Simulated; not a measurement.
## Electronic structure of CH₃NSSi in real space

Input file:

```
crystal:
  periodic: [false, false, false]
  atoms:
    - {symbol: S, position_ang: [-0.877611, 1.109712, -1.706179]}
    - {symbol: C, position_ang: [-0.265174, 0.215623, -0.374351]}
    - {symbol: N, position_ang: [-0.810526, -0.559311, 0.489540]}
    - {symbol: Si, position_ang: [0.942681, -0.412544, 0.771104]}
    - {symbol: H, position_ang: [-2.163940, 0.728052, -1.555777]}
    - {symbol: H, position_ang: [1.416776, 0.397885, 1.910364]}
    - {symbol: H, position_ang: [1.818994, -1.547417, 0.419501]}
basis:
  gaussian: {orbitals: def2-TZVPP}
hamiltonian: {xc: pbe0, dispersion: d4}
output: {orbitals: {seedname: orbitals}}
```

Command:

```sh
dft run in.yaml --threads 2 --pin off --events-out ev --progress --plain --max-ram 4352MiB
```

Geometry: PBE0-D4/def2-TZVP.

These are results of an electronic-structure code, RKS PBE0-D4/def2-TZVPP, not measurements.

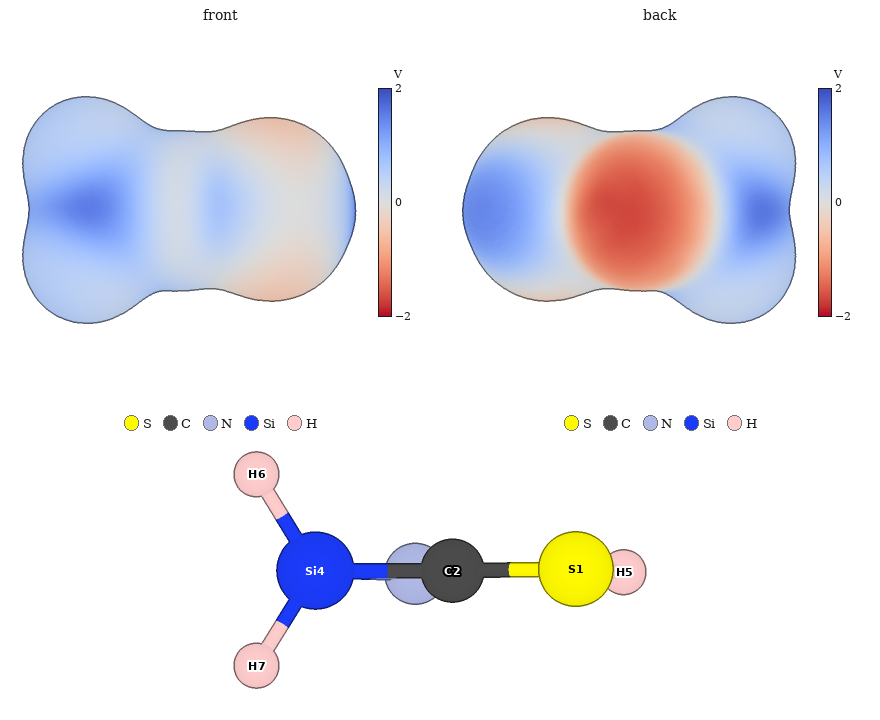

Figure 1. The electrostatic potential painted on the density surface at 0.002 e/bohr³, seen from the front and from behind; red is negative and blue positive. The bare structure is drawn below in the same view.

Q: Describe the electrostatic potential map.

A: The most negative region (about −1.7 V) lies over N3, the most positive (about +1.5 V) over Si4. N3 is a likely acceptor of a hydrogen bond.

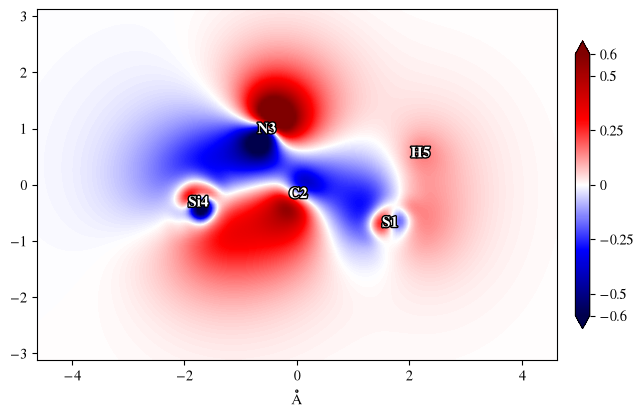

Figure 2. The HOMO on the plane of atoms S1, C2 and N3 (values in Å⁻³ᐟ²; the overall sign is arbitrary).

Q: Where does this orbital lie, and at what energy?

A: Its weight (Hirshfeld) is mainly on N3 (about 40 %), Si4 (about 30 %), C2 (about 20 %) and S1 (about 10 %). Its energy is −6.94 eV.

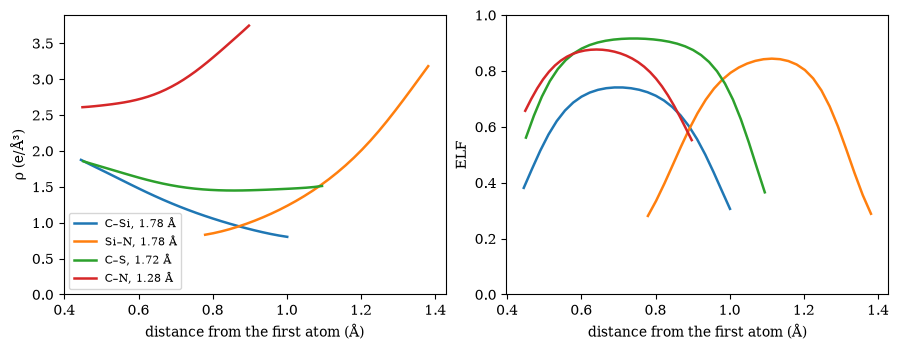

Figure 3. Total electron density and electron localisation function along straight lines between neighbouring atoms. The curves leave out the atomic cores.

Q: Compare the contacts.

A: C–Si (1.78 Å): ρ at the midpoint is about 0.92 e/Å³; the ELF peaks at about 0.75 between the atoms.
Si–N (1.78 Å): the density is about 0.99 e/Å³ at the midpoint; the ELF peaks at about 0.85 between the atoms: a shared but strongly polarised pair.
C–S (1.72 Å): ρ at the midpoint is about 1.4 e/Å³; the ELF peaks at about 0.90 between the atoms: localised, covalent bonding.
C–N (1.28 Å): ρ is about 2.8 e/Å³ halfway; the ELF peaks at about 0.90 between the atoms; a covalent bond.

Cost: the PBE0-D4/def2-TZVPP single point behind this (7 atoms in its input) needed 2.9 s of wall time on 2 threads of Arm Neoverse V1. The host was shared with other jobs. The program was a development build.
